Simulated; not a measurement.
# Scatterers in a linear C chain

Wanted: T(E), conductance and thermopower of the chain with each of a few defects.

Main program and level: unnamed code; DFT PBEsol, plane waves, PAW; relaxation of a chain's period, in the first sound run; inputs show where later runs differ.

### 1. Starting point

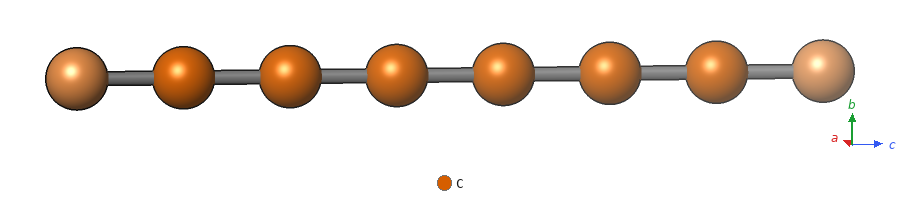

The cell as given, from the side, with the c axis across the page (carbon orange). 1×1×5 cells are drawn. Some periodic images of atoms are drawn too.

The cell holds 1 atom: 1 C. Cell: a = 7.500 Å, b = 7.500 Å, c = 1.414 Å, α = 90.0°, β = 90.0°, γ = 90.0°. Vacuum lies along a and b. The structure's axis is c.

### 2. The relaxed wire

Band widths follow the bond lengths, so the chain is relaxed first. The atoms and the third cell vector are free; the box across stays fixed as vacuum. Moments are seeded so that a magnetic state can form if it lies lower. A Fermi-Dirac smearing is set since the result may be a metal. The pressure printed is a third of the stress's trace over the whole box, vacuum included; only the stress along the axis is relaxed.

Contents of input.yaml:

```yaml
crystal:
  lattice:
    - [7.5, 0.0, 0.0]
    - [0.0, 7.5, 0.0]
    - [0.0, 0.0, 1.4136]
  atoms:
    - { symbol: C, position: [0.5, 0.5, 0.0], spin: 0.3 }
magnetization:
  spin_polarized: true
kpoints:
  mp_grid: { grid: [1, 1, 57] }
scf:
  occupations: { method: fermi_dirac, width: 0.05 }
hamiltonian:
  xc: pbesol
relax:
  cell: { fix: [a, b, alpha, beta, gamma] }
  max_steps: 60
```

Run with:

```bash
dft run input.yaml --threads 4 --pin off --max-ram 8192MiB --backend cpu --events-out ev --progress --plain --runs-dir out
```

Numbers of over 12 decimals in the logs are rounded to 6 here.

The program printed:

```text
Engine: dft, aarch64-unknown-linux-gnu
Pseudopotentials: kind: paw
Pseudopotential: C, paw, valence charge 4, recommended cutoff 420 eV (normal), C.paw
Functional definition: PBEsol
  exchange = pbesol_x
  correlation = pbesol_c
Crystal: 1 atoms, lattice volume = 79.515 Å³
Basis set: ecut = 420 eV, 1581 PW (Γ), exchange–correlation on 108×108×20 points (8 copies of the dense FFT grid, shifted against one another)
Bands: 7, of which v1, the nominal top of the filled ones, is band 2 counted from 1 (1 counted from 0)
Symmetry: 16 space group operations
Space group: P4/mmm (ITA 123), of the structure as read, at distance tolerance 4.3e-5 Å
Magnetic group: BNS 123.339 (UNI 999), of the structure as read, at distance tolerance 4.3e-5 Å
k-points: 29 of 57
Non-local potential: C, projectors of the file, l = 0: 2, l = 1: 2, l = 2: 1
PAW form: soft (Blöchl's): semilocal exchange-correlation on the pseudo side does not see the compensation charge
PAW frozen core: C, regenerated for the run's functional, and the local potential with it (the file was generated under x = pbe(κ = 0.804, μ = 0.219515), c = pbe(β = 0.066725))
PAW one-centre angular grid: C, 110 points (default); XC on 64 Gauss nodes
Initial density: superposition of atomic densities (neutral atoms: chi_scale 0, normalization atom)
Starting moments: Σ|m| = 0.3 μB on 1 of 1 site
Initial wavefunctions: pseudopotential atomic-orbital guess
Functional: x = pbesol(κ = 0.804, μ = 0.123457), c = pbesol(β = 0.046)
SCF iter   1: F=—  HF=-245.303967 eV  |F-HF|=—  |Δ(HF+E_count)|=         —  Δρ=1.98e-2 (↑1.34e-2 ↓1.98e-2)  dr2=7.07e-1  dr2_m=2.92e-2  M=0.042 μB ∫|m|=0.043 μB  β_m=0.30  ethr=3.10e-3  ⟨swp⟩=6.2  Hψ=3245  notcnv=0
preconditioner: auto → none  [insulator: Δε(μ)=0.439 eV  Ē_g=16.342 eV  σ=0.050 eV  W_gap=0.55  n_scr=8 (ndim 8)  ℏωp=7.3 eV  f_vac=0.680  D(μ)=0.41/eV (n_scr^D=4)  ε∞_Penn≈1.2]
SCF iter   2: F=—  HF=-245.113319 eV  |F-HF|=—  |Δ(HF+E_count)|=   1.91e-1  Δρ=1.21e-2 (↑8.38e-3 ↓1.21e-2)  dr2=2.08e-1  dr2_m=1.57e-2  M=0.036 μB ∫|m|=0.037 μB  β_m=0.30  ethr=3.10e-3  ⟨swp⟩=3.0  Hψ=1189  notcnv=0  defer=28
SCF iter   3: F=—  HF=-245.048879 eV  |F-HF|=—  |Δ(HF+E_count)|=   6.44e-2  Δρ=4.50e-3 (↑4.50e-3 ↓3.71e-3)  dr2=7.75e-3  dr2_m=7.97e-3  M=0.034 μB ∫|m|=0.035 μB  β_m=0.30  ethr=3.10e-3  ⟨swp⟩=2.1  Hψ=725  notcnv=0  defer=28
SCF iter   4: F=—  HF=-245.051986 eV  |F-HF|=—  |Δ(HF+E_count)|=   3.11e-3  Δρ=2.56e-3 (↑2.19e-3 ↓2.56e-3)  dr2=3.38e-4  dr2_m=4.06e-3  M=0.032 μB ∫|m|=0.033 μB  β_m=0.30  ethr=1.94e-4  ⟨swp⟩=2.7  Hψ=701  notcnv=0  defer=42
SCF iter   5: F=—  HF=-245.053623 eV  |F-HF|=—  |Δ(HF+E_count)|=   1.64e-3  Δρ=1.75e-3 (↑1.75e-3 ↓1.73e-3)  dr2=5.65e-6  dr2_m=2.20e-3  M=0.030 μB ∫|m|=0.030 μB  β_m=0.30  ethr=8.45e-6  ⟨swp⟩=2.5  Hψ=585  notcnv=0  defer=42
SCF iter   6: F=—  HF=-245.054572 eV  |F-HF|=—  |Δ(HF+E_count)|=   9.48e-4  Δρ=1.31e-3 (↑1.30e-3 ↓1.31e-3)  dr2=4.98e-7  dr2_m=1.24e-3  M=0.026 μB ∫|m|=0.026 μB  β_m=0.30  ethr=1.41e-7  ⟨swp⟩=2.1  Hψ=721  notcnv=0  defer=40
SCF iter   7: F=—  HF=-245.055103 eV  |F-HF|=—  |Δ(HF+E_count)|=   5.31e-4  Δρ=1.01e-3 (↑1.01e-3 ↓1.00e-3)  dr2=1.70e-9  dr2_m=7.36e-4  M=0.023 μB ∫|m|=0.023 μB  β_m=0.30  ethr=1.25e-8  ⟨swp⟩=2.5  Hψ=540  notcnv=0  defer=40
Mixer restart at iter 7: flushing history
spin-set hold released at iteration 7 (site moments contracting): the magnetisation degrees of freedom join the quasi-Newton model from the next iteration; the mixer history was flushed
SCF iter   8: F=—  HF=-245.055421 eV  |F-HF|=—  |Δ(HF+E_count)|=   3.18e-4  Δρ=7.88e-4 (↑7.88e-4 ↓7.88e-4)  dr2=9.09e-10  dr2_m=4.52e-4  M=0.020 μB ∫|m|=0.020 μB  β_m=0.60  ethr=4.24e-11  ⟨swp⟩=3.7  Hψ=692  notcnv=0  defer=40
SCF iter   9: F=—  HF=-245.055976 eV  |F-HF|=—  |Δ(HF+E_count)|=   5.55e-4  Δρ=1.75e-4 (↑1.75e-4 ↓1.75e-4)  dr2=2.99e-11  dr2_m=2.22e-5  M=0.006 μB ∫|m|=0.006 μB  β_m=0.82  ethr=2.27e-11  ⟨swp⟩=4.1  Hψ=740  notcnv=0  defer=41
SCF iter  10: F=—  HF=-245.056013 eV  |F-HF|=—  |Δ(HF+E_count)|=   3.71e-5  Δρ=2.95e-5 (↑2.95e-5 ↓2.95e-5)  dr2=1.21e-11  dr2_m=6.34e-7  M=0.001 μB ∫|m|=0.001 μB  β_m=0.91  ethr=1.00e-12  ⟨swp⟩=4.8  Hψ=804  notcnv=0  defer=41
SCF iter  11: F=—  HF=-245.056014 eV  |F-HF|=—  |Δ(HF+E_count)|=   8.63e-7  Δρ=2.95e-6 (↑2.95e-6 ↓2.88e-6)  dr2=8.92e-12  dr2_m=6.19e-9  M=-0.000 μB ∫|m|=0.000 μB  β_m=0.96  ethr=1.00e-12  ⟨swp⟩=4.2  Hψ=936  notcnv=0
SCF iter  12: F=—  HF=-245.056014 eV  |F-HF|=—  |Δ(HF+E_count)|=   8.58e-9  Δρ=3.71e-7 (↑3.71e-7 ↓3.22e-7)  dr2=7.73e-12  dr2_m=8.67e-11  M=0.000 μB ∫|m|=0.000 μB  β_m=0.87  ethr=1.00e-12  ⟨swp⟩=3.0  Hψ=798  notcnv=0
SCF iter  13: F=-245.056014 eV  HF=-245.056014 eV  |F-HF|=1.05e-12  |Δ(HF+E_count)|=  1.61e-10  Δρ=6.66e-8 (↑4.61e-8 ↓6.66e-8)  dr2=1.47e-12  dr2_m=2.14e-12  M=0.000 μB ∫|m|=0.000 μB  ethr=1.00e-12  ⟨swp⟩=2.0  Hψ=680  notcnv=0
WARN: the starting moments were not kept: the SCF closed with an absolute magnetisation of 2.0e-6 μB, where they sum to 0.3 μB in size (1 site). That is at most 0.1 of that sum. Measured as dr2_m measures the in/out step, that magnetisation stands 2.1e-12 eV from none, at or under the dr2_threshold of 1.0e-7 eV: it is no larger than a step whose dr2_m would equal this threshold. The system may hold no moment; this SC [...]
SCF 1 converged in 13 iterations: F = -245.056014 eV  dr2 = 1.47e-12
  greatest PAW one-centre occupation: 0.627 electrons in one spin orbital (limit 2), on the C atom at site 0 (counted from 0), in its partial waves of l = 0
relax step   1: F+E_penalty+E_count = -245.05601353 eV  Δ(F+E_penalty+E_count) = +0.000e0 eV  max|allowed force component| = 0.000e0 eV/Å  Δτ_max = 0.0000 Å  P = -6.720 GPa  Ω = 79.515 Å³  fix = [a, b, alpha, beta, gamma]  reactions: a +0.017, b +0.017 GPa  (13 SCF iters, dr2 threshold 1.00e-7 eV, accepted)
Crystal: 1 atoms, lattice volume = 75.639 Å³
Basis set: ecut = 420 eV, 1501 PW (Γ), exchange–correlation on 108×108×20 points (8 copies of the dense FFT grid, shifted against one another)
Initial density: handed on by an earlier stage of this run
Starting moments: Σ|m| = 0.3 μB on 1 of 1 site; this step starts from the density that it was given
Initial wavefunctions: those handed on with the density
iter 1 solved again at ethr=1.73e-3 eV; its pass at ethr=3.10e-3 eV (dr2=6.94e-2 eV) is discarded
SCF iter   1: F=—  HF=-245.479982 eV  |F-HF|=—  |Δ(HF+E_count)|=         —  Δρ=4.93e-3 (↑4.48e-3 ↓4.93e-3)  dr2=7.05e-2  dr2_m=8.19e-5  M=0.005 μB ∫|m|=0.005 μB  β_m=0.30  ethr=1.73e-3  ⟨swp⟩=1.0  Hψ=4200  notcnv=0
[...]
iter 6 did not close the SCF: its close was put off for a magnetic moment that had not settled (scf_convergence_deferred on its scf_iter line)
SCF iter   6: F=-245.587256 eV  HF=-245.587256 eV  |F-HF|=1.24e-8  |Δ(HF+E_count)|=   4.44e-7  Δρ=4.84e-6 (↑4.84e-6 ↓4.68e-6)  dr2=1.13e-9  dr2_m=1.43e-8  M=0.000 μB ∫|m|=0.000 μB  β_m=0.96  ethr=2.60e-10  ⟨swp⟩=3.9  Hψ=922  notcnv=0
iter 7 did not close the SCF: its close was put off for a magnetic moment that had not settled (scf_convergence_deferred on its scf_iter line)
SCF iter   7: F=-245.587256 eV  HF=-245.587256 eV  |F-HF|=1.90e-11  |Δ(HF+E_count)|=   2.43e-8  Δρ=2.29e-7 (↑2.22e-7 ↓2.29e-7)  dr2=5.69e-11  dr2_m=1.29e-11  M=-0.000 μB ∫|m|=0.000 μB  β_m=0.95  ethr=2.82e-11  ⟨swp⟩=1.3  Hψ=1150  notcnv=0
SCF iter   8: F=-245.587256 eV  HF=-245.587256 eV  |F-HF|=5.68e-14  |Δ(HF+E_count)|=  1.34e-12  Δρ=1.69e-8 (↑1.66e-8 ↓1.69e-8)  dr2=1.53e-13  dr2_m=1.57e-13  M=0.000 μB ∫|m|=0.000 μB  ethr=1.42e-12  ⟨swp⟩=1.0  Hψ=1050  notcnv=0
the starting moments were not kept: the SCF closed with an absolute magnetisation of 1.6e-7 μB, where they sum to 0.3 μB in size (1 site). That is at most 0.1 of that sum. Measured as dr2_m measures the in/out step, that magnetisation stands 1.8e-14 eV from none, at or under the dr2_threshold of 1.0e-7 eV: it is no larger than a step whose dr2_m would equal this threshold.
SCF 3 converged in 8 iterations: F = -245.587256 eV  dr2 = 1.53e-13
  greatest PAW one-centre occupation: 0.696 electrons in one spin orbital (limit 2), on the C atom at site 0 (counted from 0), in its partial waves of l = 0
relax step   3: F+E_penalty+E_count = -245.58725585 eV  Δ(F+E_penalty+E_count) = -1.375e-1 eV  max|allowed force component| = 0.000e0 eV/Å  Δτ_max = 0.0000 Å  P = +0.428 GPa  Ω = 71.762 Å³  energy of the carried Pulay correction = +2.367e-3 eV  fix = [a, b, alpha, beta, gamma]  reactions: a +0.032, b +0.032 GPa  (8 SCF iters, dr2 threshold 1.00e-7 eV, accepted)
[...]
relax step   4: F+E_penalty+E_count = -245.58832128 eV  Δ(F+E_penalty+E_count) = -1.065e-3 eV  max|allowed force component| = 0.000e0 eV/Å  Δτ_max = 0.0000 Å  P = +0.010 GPa  Ω = 72.081 Å³  energy of the carried Pulay correction = +2.263e-3 eV  fix = [a, b, alpha, beta, gamma]  reactions: a +0.032, b +0.032 GPa  (7 SCF iters, dr2 threshold 1.00e-7 eV, accepted)
[...]
relax step   5: F+E_penalty+E_count = -245.58694512 eV  Δ(F+E_penalty+E_count) = +1.376e-3 eV  max|allowed force component| = 0.000e0 eV/Å  Δτ_max = 0.0000 Å  P = -0.014 GPa  Ω = 72.081 Å³  fix = [a, b, alpha, beta, gamma]  reactions: a +0.012, b +0.012 GPa  stress off target by 6.72e-2 GPa on what of the cell is left free  SCF on the basis re-selected at this cell (its energy is not comparable with the rows above)  (5 SCF iters)
[...]
relax step   6: F+E_penalty+E_count = -245.58695515 eV  Δ(F+E_penalty+E_count) = -1.003e-5 eV  max|allowed force component| = 0.000e0 eV/Å  Δτ_max = 0.0000 Å  P = +0.008 GPa  Ω = 72.064 Å³  energy of the carried Pulay correction = +6.409e-6 eV  fix = [a, b, alpha, beta, gamma]  reactions: a +0.012, b +0.012 GPa  (6 SCF iters, dr2 threshold 1.13e-8 eV, accepted)
iter 1 solved again at ethr=6.42e-8 eV; its pass at ethr=3.10e-3 eV (dr2=2.57e-6 eV) is discarded
SCF iter   1: F=—  HF=-245.586953 eV  |F-HF|=—  |Δ(HF+E_count)|=         —  Δρ=2.77e-7 (↑2.75e-7 ↓2.77e-7)  dr2=1.82e-11  dr2_m=5.66e-14  M=0.000 μB ∫|m|=0.000 μB  β_m=0.30  ethr=6.42e-8  ⟨swp⟩=3.3  Hψ=4457  notcnv=0
eigensolver tolerance schedule: the retry pair's looser diagonalisation over-reported the residual by 140827.66 of it (diagonalisation noise at an unbounded share of the residual, at the tolerance the schedule requests for it); recorded, not acted on — ethr = c·dr2/N_el stays at c = 1.0e-1
preconditioner: auto → none  [insulator: Δε(μ)=0.744 eV  Ē_g=19.241 eV  σ=0.050 eV  W_gap=0.75  n_scr=12 (ndim 8)  ℏωp=8.7 eV  f_vac=0.734  D(μ)=0.53/eV (n_scr^D=4)  ε∞_Penn≈1.2]
SCF iter   2: F=—  HF=-245.586953 eV  |F-HF|=—  |Δ(HF+E_count)|=   5.31e-7  Δρ=1.87e-7 (↑1.86e-7 ↓1.87e-7)  dr2=7.88e-12  dr2_m=7.57e-14  M=0.000 μB ∫|m|=0.000 μB  β_m=0.52  ethr=1.00e-12  ⟨swp⟩=3.6  Hψ=1526  notcnv=0
SCF iter   3: F=-245.586953 eV  HF=-245.586953 eV  |F-HF|=5.66e-12  |Δ(HF+E_count)|=  5.64e-11  Δρ=5.34e-8 (↑5.09e-8 ↓5.34e-8)  dr2=7.96e-13  dr2_m=2.31e-14  M=0.000 μB ∫|m|=0.000 μB  ethr=1.00e-12  ⟨swp⟩=3.6  Hψ=1275  notcnv=0
the starting moments were not kept: the SCF closed with an absolute magnetisation of 1.9e-7 μB, where they sum to 0.3 μB in size (1 site). That is at most 0.1 of that sum. Measured as dr2_m measures the in/out step, that magnetisation stands 2.2e-14 eV from none, at or under the dr2_threshold of 1.0e-11 eV: it is no larger than a step whose dr2_m would equal this threshold.
SCF 7 converged in 3 iterations: F = -245.586953 eV  dr2 = 7.96e-13
relax step   7: F+E_penalty+E_count = -245.58695265 eV  Δ(F+E_penalty+E_count) = +2.508e-6 eV  max|allowed force component| = 0.000e0 eV/Å  Δτ_max = 0.0000 Å  P = +0.008 GPa  Ω = 72.064 Å³  fix = [a, b, alpha, beta, gamma]  reactions: a +0.012, b +0.012 GPa  stress off target by 8.50e-4 GPa on what of the cell is left free  SCF on the basis re-selected at this cell (its energy is not comparable with the rows above)  (3 SCF iters)
basis re-selected at this cell: Δ(F+E_penalty+E_count) = +2.508e-6 eV, ΔP = +0.000 GPa vs the last step (what re-selecting the basis moved, of the pressure what is left beyond the Pulay correction that the steps carried, after the strain that the cell walked since its last selection, with what the two solves' SCF thresholds leave and, on support functions, any second-order correction that the steps lacked; it is no measure of the basis error at this ecutwfc). This SCF's stress stands 8.50e-4 GPa from its target on what of the cell is left free (relax.cell.stress_tol is 5.00e-2 GPa) and its largest allowed force component is 0.00e0 eV/Å (relax.f_tol is 1.00e-2 eV/Å): [rest of the remark cut]
SCF converged after 3 iterations
Magnetization: 0.0000 μB (2.0000 up, 2.0000 down)
Absolute magnetization: 0.0000 μB (∫|ρ↑−ρ↓|, with the PAW one-centre terms)
Spin contamination: 0.0000 ħ² per cell (⟨S²⟩ above its minimum at these occupations)
Per-site moments (μB) at R_I (Å): [(6.103317937363537e-8, 0.528466)]
Free energy (F): -245.586953 eV
Harris-Foulkes:  -245.586953 eV  (|F-HF|=5.66e-12)
Internal energy: -245.583006 eV  (E = F + TS)
E sigma→0 (E₀):  -245.584979 eV
Entropy (-TS):   -0.003946 eV (-3.946 meV/atom)
Fermi energy:    -3.962766 eV
--- Per-component energies (eV) ---
  E_band       = -48.283965
  E_kinetic    = 88.336036
  E_local      = -462.643658  (includes V_loc(G=0)·N_el)
  E_nonlocal   = 28.033517
  E_hartree    = 181.077481
  E_xc         = -46.126360
  E_vxc        = -57.143164  (∫ρ·V_xc dr)
  E_paw        = -95.550897  (= ΣΔE_a)
  E_vpaw       = -7.021660  (= ΣTr[D̂ρ^β])
  E_aug_tail   = 0.000009  (compensation charges beyond the density's cutoff)
  E_ewald      = 61.269765
  E_core_change = 0.021101  (= ΣΔE_core)
  E_smearing   = -0.003946  (= −TS)
  E_closure    = 0.000000  (closes the sum)
  Σ components = -245.586953   (vs F -245.586953, Δ=0.00e0)
--- Forces (eV/Å), atoms counted from 1 ---
  atom   1  C      0.00000000    -0.00000000     0.00000000
  max |Σ_I F_I| component: 7.89e-30 eV/Å
--- Stress (GPa, compression-positive) ---
        0.012172       0.000000       0.000000
        0.000000       0.012172       0.000000
        0.000000       0.000000      -0.000850
  P = ⅓ Tr σ = 0.0078 GPa (0.078 kbar)
--- Relaxed structure (5 steps of the walk, 5 accepted, 2 SCFs on fresh bases) ---
  F+E_penalty+E_count = -245.58695265 eV   max|allowed force component| = 0.000e0 eV/Å   (the final SCF, on the basis selected at the relaxed cell)
  cell:  # Å, volume = 72.0635 Å³
    - [7.5, 0.0, 0.0]
    - [0.0, 7.5, 0.0]
    - [0.0, 0.0, 1.281130]
  atoms:
    - { symbol: C, position: [0.5, 0.5, 0.0] }
```

Wall time 7.2 s (4 threads of Arm Neoverse V2, shared host); peak memory 0.36 GiB; 15 s of CPU time.

Relaxation path:

| step | energy less that of the first step (eV) | largest force component (eV/Å) | pressure (GPa) | volume (Å³) |
| --- | --- | --- | --- | --- |
| 1 | 0.0000 | 0.0000 | -6.72 | 79.52 |
| 2 | -0.3937 | 0.0000 | -3.86 | 75.64 |
| 3 | -0.5312 | 0.0000 | 0.43 | 71.76 |
| 4 | -0.5323 | 0.0000 | 0.01 | 72.08 |
| 5* | -0.5309 | 0.0000 | -0.01 | 72.08 |
| 6 | -0.5309 | 0.0000 | 0.01 | 72.06 |
| 7* | -0.5309 | 0.0000 | 0.01 | 72.06 |

Relaxation steps marked * repeat the geometry before them on a plane-wave basis chosen anew for their cell, so energy and pressure can jump there.

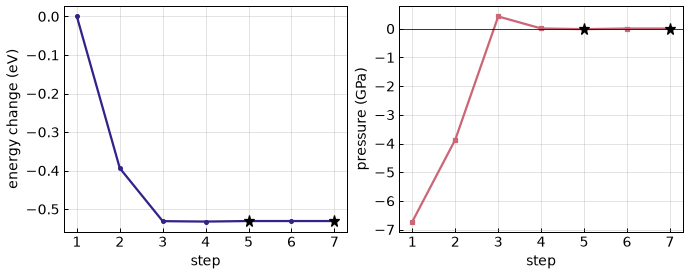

Energy and pressure along the relaxation. Stars mark steps on a basis chosen anew.

| cell as run | before | after | change |
| --- | --- | --- | --- |
| c (Å) | 1.414 | 1.281 | -9.4 % |

Final coordinates:

```xyz
1
Lattice="7.5000 0.0000 0.0000 0.0000 7.5000 0.0000 0.0000 0.0000 1.2811" Properties=species:S:1:pos:R:3
C     3.7500    3.7500    0.0000
```

Numbers from this step:

```yaml
energy_at_zero_smearing: -245.5850 eV
cell_length_along_the_wire: 1.281 Å
```

The cell's length comes to 1.281 Å with no moment.

[end of part 1 of 4]

[Logs are printed without paths, hosts, clocks, repeated set-up lines and the standing remarks that a program may print on its own settings, such as how far it seeks lower states.]

[Hosts, paths, dates, database ids (printed as entryN), source tags and the programs' standing remarks are cut or masked in the printed files.]
